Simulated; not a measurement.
# CuCl: crystal structure

CuCl in the cubic space group Pm3̄m; a = 3.115 Å. The picture shows the structure after relaxing cell and atoms with PBEsol.

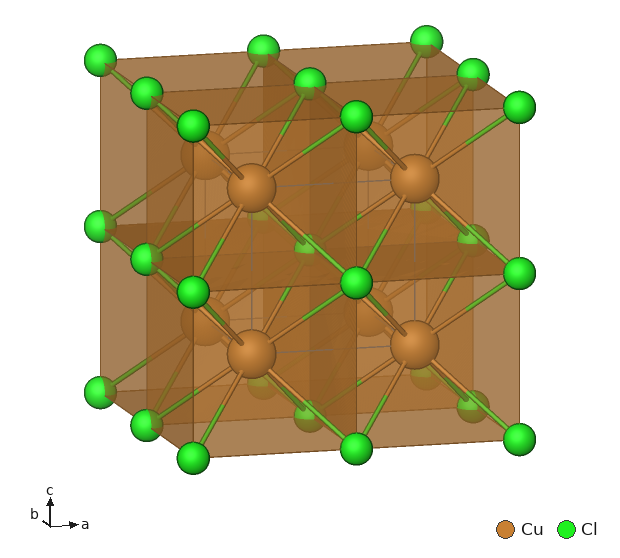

The Cu atoms sit inside the shaded polyhedra. Thin lines mark the conventional cell. Atoms beyond the cell are drawn where they complete the neighbours of those inside.

Around each Cu lie eight Cl, at the corners of a regular cube, 2.70 Å away. The CuCl₈ cubes share faces, edges and corners with one another. Each Cl is bound to eight Cu. Taken together, the bonds run through the whole crystal in three dimensions.

With 1 formula unit in a cell of 30.2 Å³ the density is 5.44 g/cm³. The structure was constructed for the calculation and doesn't come from an experiment.

Run time: 5.8 s on 4 threads of Arm Neoverse V1, shared host (cell relaxation, PBEsol, CuCl, 2 atoms, k-mesh 16×16×16, cutoff 420 eV).
